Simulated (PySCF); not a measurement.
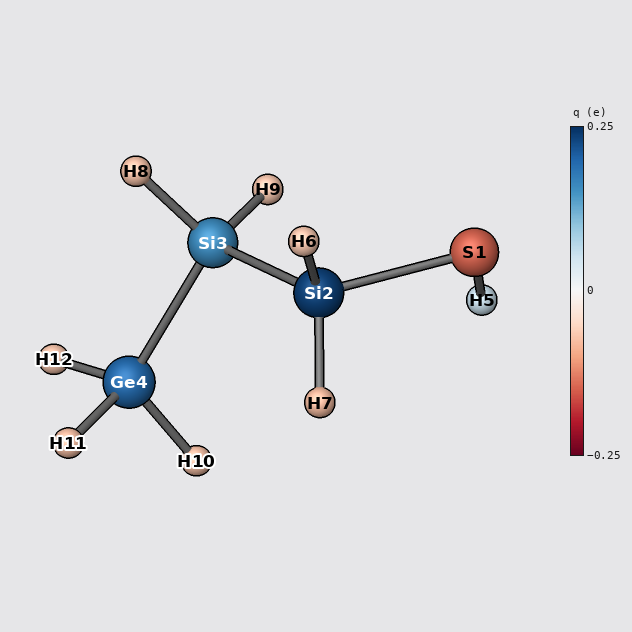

Atoms are coloured by their Hirshfeld charges. Geometry: a distorted geometry made from a computed GFN2-xTB structure, not a minimum. Method: PBE0/pcSseg-1, gas phase (PySCF 2.14.0).

Q: Which atom carries the highest charge (most positive or least negative)?

A: Si2 (0.23 e).

Q: And the lowest?

A: S1 (−0.15 e).

List the Hirshfeld charges.

| atom | value (e) |
| --- | --- |
| S1 | −0.15 |
| Si2 | 0.23 |
| Si3 | 0.16 |
| Ge4 | 0.19 |
| H5 | 0.05 |
| H6 | −0.07 |
| H7 | −0.08 |
| H8 | −0.07 |
| H9 | −0.07 |
| H10 | −0.07 |
| H11 | −0.07 |
| H12 | −0.07 |

Run time: the PBE0/pcSseg-1 NMR shielding run behind this (12 atoms in its input) took 16 s (wall time) on one thread (processor not recorded).
